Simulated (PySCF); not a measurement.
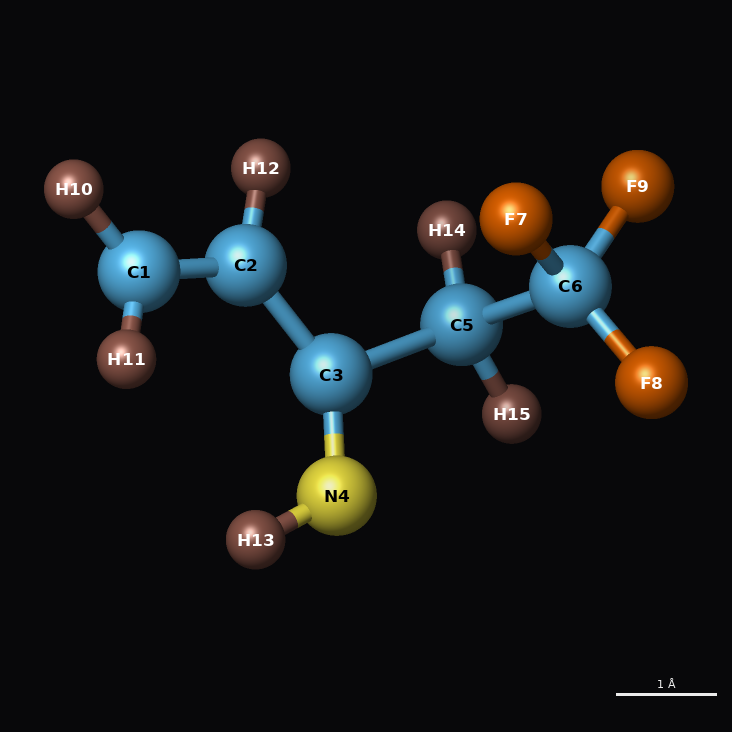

The view is orthographic, and the bar gives the scale. Geometry: a frame of a GFN2-xTB molecular-dynamics simulation, not a minimum.

Reconstruct the coordinates (Å) as seen: x to the right, y up, z towards the viewer, origin at the mean of the atomic positions.

```xyz
15
C5H6F3N
C   -2.34   0.42   0.87
C   -1.27   0.49   0.09
C   -0.40  -0.61  -0.24
N   -0.35  -1.83   0.04
C    0.91  -0.11  -1.13
C    2.01   0.28  -0.07
F    1.46   0.96   1.00
F    2.83  -0.69   0.45
F    2.69   1.29  -0.66
H   -3.00   1.26   1.33
H   -2.47  -0.46   1.38
H   -1.11   1.47  -0.32
H   -1.16  -2.28   0.47
H    0.76   0.84  -1.64
H    1.42  -1.01  -1.57
```

Time and hardware: the PBE0/pcSseg-1 NMR shielding run behind this (15 atoms in its input) needed 69 s of wall time on one thread (processor not recorded).
